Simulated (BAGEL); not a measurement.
# singlet [H2O3]2+: a chain of runs

Wanted: the energy (singlet [H2O3]2+, HF/def2-SVP), then the energy (doublet [H2O3]+, CASSCF(3,3)/def2-SVP) of H2O3. 

Program for the calculation: BAGEL 1.2.2.

2 further runs of the same task are left out: 2 that didn't finish.

**1. The system as given**

[H2O3]2+: 5 atoms, total charge +2, spin state singlet. As SMILES of the parent species, `OOO`. Geometry: relaxed at GFN2-xTB. This is one conformer, not always the lowest. That shape belongs to the parent species and isn't relaxed for this state.

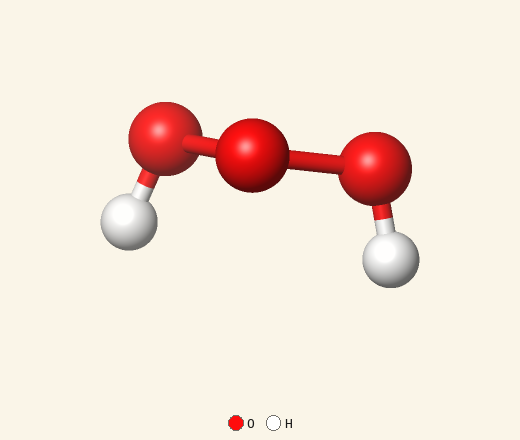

The structure, seen from a chosen angle (oxygen red, hydrogen white).

**2. A single-point energy at HF/def2-SVP (density fitting with qzvpp-jkfit) (run 1)**

The input, job.json:

```json
{ "bagel": [

{
  "title": "molecule",
  "basis": "svp",
  "df_basis": "qzvpp-jkfit",
  "angstrom": true,
  "geometry": [
    { "atom": "O", "xyz": [      -0.984020,      -0.692710,      -0.137760 ] },
    { "atom": "O", "xyz": [      -0.127030,      -0.049090,       0.747210 ] },
    { "atom": "O", "xyz": [       1.176430,      -0.056790,       0.262120 ] },
    { "atom": "H", "xyz": [      -1.378730,      -0.001520,      -0.695970 ] },
    { "atom": "H", "xyz": [       1.313340,       0.800110,      -0.175600 ] }
  ]
},

{
  "title": "hf",
  "charge": 2
},

{
  "title": "print",
  "file": "orbitals.molden",
  "orbitals": true
}

]}
```

Run with:

```bash
BAGEL_NUM_THREADS=1 BAGEL job.json > job.out
```

The log of the run:

```text
* using 1 threads per process

  ===============================================================
  ===============================================================

  *** Geometry ***

  { "atom" : "O", "xyz" : [     -1.859528,     -1.309032,     -0.260329 ] },
  { "atom" : "O", "xyz" : [     -0.240052,     -0.092767,      1.412022 ] },
  { "atom" : "O", "xyz" : [      2.223131,     -0.107318,      0.495335 ] },
  { "atom" : "H", "xyz" : [     -2.605422,     -0.002872,     -1.315193 ] },
  { "atom" : "H", "xyz" : [      2.481853,      1.511989,     -0.331836 ] },

  Number of auxiliary basis functions:      267

  Since a DF basis is specified, we compute 2- and 3-index integrals:
    o Being stored without compression. Storage requirement is 0.006 GB

  Number of basis functions:       52
  Number of electrons      :       26

    * METHOD: MOLECULE                             0.06

  *** RHF ***

  === Nuclear Repulsion ===
    79.9473259032

      * DIIS with orbital gradients will be used.

  === RHF iteration (svp) ===
      0       -223.68532520          0.04698513           0.01
      1       -223.54149662          0.05757200           0.01
      2       -224.04560109          0.00551455           0.01
      3       -224.05862156          0.00267453           0.01
      4       -224.06518626          0.00171967           0.01
      5       -224.06948417          0.00089446           0.01
      6       -224.07102610          0.00062240           0.01
      7       -224.07170714          0.00055627           0.01
      8       -224.07278813          0.00050787           0.01
      9       -224.07400871          0.00037829           0.01
     10       -224.07536489          0.00041386           0.01
     11       -224.07549788          0.00029428           0.01
     12       -224.07568779          0.00023929           0.01
     13       -224.07579144          0.00009981           0.01
     14       -224.07584172          0.00005745           0.01
     15       -224.07585458          0.00003294           0.01
     16       -224.07585876          0.00002020           0.01
     17       -224.07586057          0.00001099           0.01
     18       -224.07586107          0.00000693           0.01
     19       -224.07586120          0.00000503           0.01
     20       -224.07586129          0.00000412           0.01
     21       -224.07586135          0.00000304           0.01
     22       -224.07586139          0.00000242           0.01
     23       -224.07586141          0.00000174           0.01
     24       -224.07586142          0.00000145           0.01
     25       -224.07586143          0.00000105           0.01
     26       -224.07586143          0.00000081           0.01
     27       -224.07586144          0.00000074           0.01
     28       -224.07586144          0.00000053           0.01
     29       -224.07586144          0.00000038           0.01
     30       -224.07586144          0.00000022           0.01
     31       -224.07586144          0.00000016           0.01
     32       -224.07586144          0.00000009           0.01
     33       -224.07586144          0.00000006           0.01
     34       -224.07586144          0.00000003           0.01
     35       -224.07586144          0.00000002           0.01
     36       -224.07586144          0.00000002           0.01
     37       -224.07586144          0.00000001           0.01
     38       -224.07586144          0.00000001           0.01
    * SCF iteration converged.

    * Permanent dipole moment:
           (    0.194093,    -1.314061,     1.029112) a.u.

    * METHOD: HF                                   0.42

    * METHOD: PRINT                                0.01

  ===============================================================
```

It took 0.63 s on 1 thread of Arm Neoverse V1, shared host; peak memory 0.14 GiB.

**3. Doublet [H2O3]+: the energy at CASSCF(3,3)/def2-SVP (density fitting with qzvpp-jkfit, 2 states averaged) (run 2)**

Changes to job.json since step 2:

```diff
@@ -22,2 +22,15 @@
 {
+  "title": "casscf",
+  "nstate": 2,
+  "nact": 3,
+  "nclosed": 11,
+  "charge": 1,
+  "nspin": 1,
+  "active": [6, 13, 16],
+  "maxiter": 200,
+  "natocc": true,
+  "canonical": true
+},
+
+{
   "title": "print",
```

Run with:

```bash
BAGEL_NUM_THREADS=1 BAGEL job.json > job.out
```

The log of the run:

```text
* using 1 threads per process

  ===============================================================
  ===============================================================

  *** Geometry ***

  { "atom" : "O", "xyz" : [     -1.859528,     -1.309032,     -0.260329 ] },
  { "atom" : "O", "xyz" : [     -0.240052,     -0.092767,      1.412022 ] },
  { "atom" : "O", "xyz" : [      2.223131,     -0.107318,      0.495335 ] },
  { "atom" : "H", "xyz" : [     -2.605422,     -0.002872,     -1.315193 ] },
  { "atom" : "H", "xyz" : [      2.481853,      1.511989,     -0.331836 ] },

  Number of auxiliary basis functions:      267

  Since a DF basis is specified, we compute 2- and 3-index integrals:
    o Being stored without compression. Storage requirement is 0.006 GB

  Number of basis functions:       52
  Number of electrons      :       26

    * METHOD: MOLECULE                             0.06

  *** RHF ***

  === Nuclear Repulsion ===
    79.9473259032

      * DIIS with orbital gradients will be used.

  === RHF iteration (svp) ===
      0       -223.68532520          0.04698513           0.01
      1       -223.54149662          0.05757200           0.01
      2       -224.04560109          0.00551455           0.01
      3       -224.05862156          0.00267453           0.01
      4       -224.06518626          0.00171967           0.01
      5       -224.06948417          0.00089446           0.01
      6       -224.07102610          0.00062240           0.01
      7       -224.07170714          0.00055627           0.01
      8       -224.07278813          0.00050787           0.01
      9       -224.07400871          0.00037829           0.01
     10       -224.07536489          0.00041386           0.01
     11       -224.07549788          0.00029428           0.01
     12       -224.07568779          0.00023929           0.01
     13       -224.07579144          0.00009981           0.01
     14       -224.07584172          0.00005745           0.01
     15       -224.07585458          0.00003294           0.01
[... 15 lines of this table left out ...]
     31       -224.07586144          0.00000016           0.01
     32       -224.07586144          0.00000009           0.01
     33       -224.07586144          0.00000006           0.01
     34       -224.07586144          0.00000003           0.01
     35       -224.07586144          0.00000002           0.01
     36       -224.07586144          0.00000002           0.01
     37       -224.07586144          0.00000001           0.01
     38       -224.07586144          0.00000001           0.01
    * SCF iteration converged.

    * Permanent dipole moment:
           (    0.194093,    -1.314061,     1.029112) a.u.

    * METHOD: HF                                   0.42

  ---------------------------
      CASSCF calculation
  ---------------------------

    ==== Active orbitals : =====
         Orbital 6
         Orbital 13
         Orbital 16
    ============================

    * nstate   :      2
    * nclosed  :     11
    * nact     :      3
    * nvirt    :     38
  === CASSCF iteration (svp) ===

    * Using the second-order algorithm

      0  0      -224.85888245     2.25e-02      0.01
      0  1      -224.41076587     0.00e+00      0.01

      1  0      -224.90709706     7.90e-04      0.10
      1  1      -224.40076568     0.00e+00      0.10

      2  0      -224.90554416     1.50e-02      0.11
      2  1      -224.52463648     0.00e+00      0.11

      3  0      -224.92893463     8.22e-03      0.08
      3  1      -224.58898705     0.00e+00      0.08

      4  0      -224.90591811     1.77e-02      0.10
      4  1      -224.57256886     0.00e+00      0.10

      5  0      -224.93638845     4.76e-03      0.08
[... 47 lines of this table left out ...]
     21  0      -224.94749599     2.98e-08      0.07
     21  1      -224.89429103     0.00e+00      0.07

     22  0      -224.94749591     1.33e-08      0.06
     22  1      -224.89429110     0.00e+00      0.06

     23  0      -224.94749588     5.91e-09      0.06
     23  1      -224.89429114     0.00e+00      0.06

    * Second-order optimization converged. *

     guess   0:   closed 1..                  open .1.
     guess   1:   closed .1.                  open 1..

  === FCI iteration ===

      0  0      -224.91639098     5.09e-02      0.00
      0  1      -224.87391132     3.53e-02      0.00

      1  0      -224.94677414     7.26e-03      0.00
      1  1      -224.89409042     3.62e-03      0.00

      2  0      -224.94748120     8.52e-04      0.00
      2  1      -224.89428778     4.68e-04      0.00

      3  0 *    -224.94749588     6.09e-16      0.00
      3  1 *    -224.89429114     3.51e-15      0.00

     * ci vector, state   0, <S^2> = 0.7500
       2a.    -0.7823435722
       a2.     0.5879016487
       aab    -0.0957061094
       a.2    -0.0924138825
       .a2    -0.0875656952
       aba    -0.0867597988
       .2a    -0.0726975768
       2.a     0.0636412892

     * ci vector, state   1, <S^2> = 0.7500
       a2.    -0.7820178623
       2a.    -0.5916368392
       2.a    -0.1181700218
       baa    -0.1082677074
       aba    -0.0929976414

    * METHOD: CASSCF                               1.95

    * METHOD: PRINT                                0.01

  ===============================================================
```

It took 2.6 s on 1 thread of Arm Neoverse V1, shared host; peak memory 0.14 GiB.

**4. Outcome**

```
                                                          quantity          value
                                  run 1, HF/def2-SVP: total energy  -224.07586 Eh
                                   run 1, HF/def2-SVP: HOMO energy      -33.51 eV
                                   run 1, HF/def2-SVP: LUMO energy      -21.29 eV
                                 run 1, HF/def2-SVP: HOMO–LUMO gap       12.21 eV
                  doublet [H2O3]+: energy of the lowest of 2 roots  -224.94750 Eh
doublet [H2O3]+: lowest excitation energy within this active space        1.45 eV
```

**Reading.** The orbitals (doublet [H2O3]+) are averaged over several states, so each root lies above its own optimum (it can stand above Hartree-Fock), and forces and dipoles share that bias.
